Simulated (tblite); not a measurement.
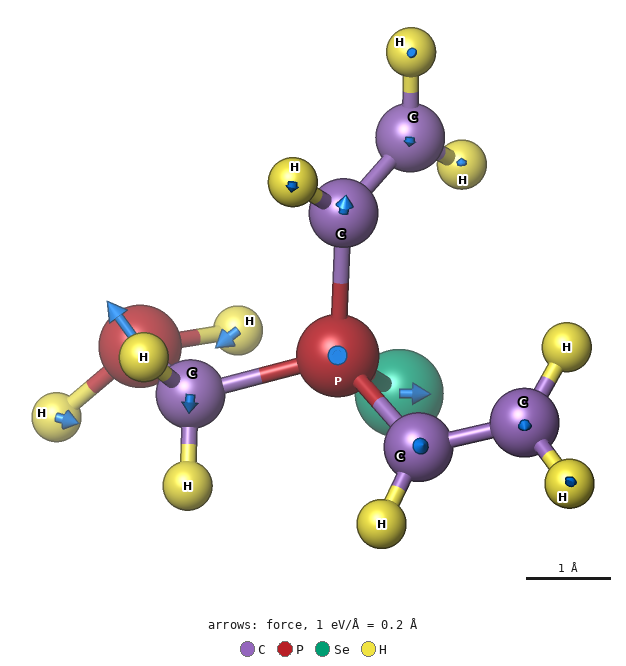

Starting geometry of C5H10P2Se with the computed forces as blue arrows. A ball-and-stick model, seen at a tilt.

Level of theory: GFN2-xTB geometry optimisation, gas phase (tblite 0.8.0). 

Q: What follows when this structure is relaxed?

A: It isn't relaxed: the largest force vector, on a P atom, is 3.41 eV/Å. The final displacements have little in common with the starting forces (cosine between the two patterns 0.27). The largest moves after the best rigid fit, 1.06 Å, are those of H atoms. Largest moves by element: H 1.06 Å, P 0.82 Å, C 0.64 Å, Se 0.53 Å. Some distances before and after: H–Se 2.162 → 3.213 Å, P–Se 3.147 → 3.969 Å, H–P 1.439 → 1.392 Å, C–P 1.765 → 1.811 Å. Among the angles between lasting bonds that change: H–P–H 114.3° → 92.4°, C–P–H 114.0° → 95.2°, C–P–H 106.8° → 94.7°. Among other motions, groups turn about C–P by about 40°, C–P by about 25°. Over 157 geometry steps the energy falls by 42.8 kcal/mol.

Run time: the GFN2-xTB geometry optimisation behind this (18 atoms in its input) took 2 s (wall time) on one thread of AMD EPYC 7R43, with a peak memory of 0.18 GiB. The host was shared with other jobs.
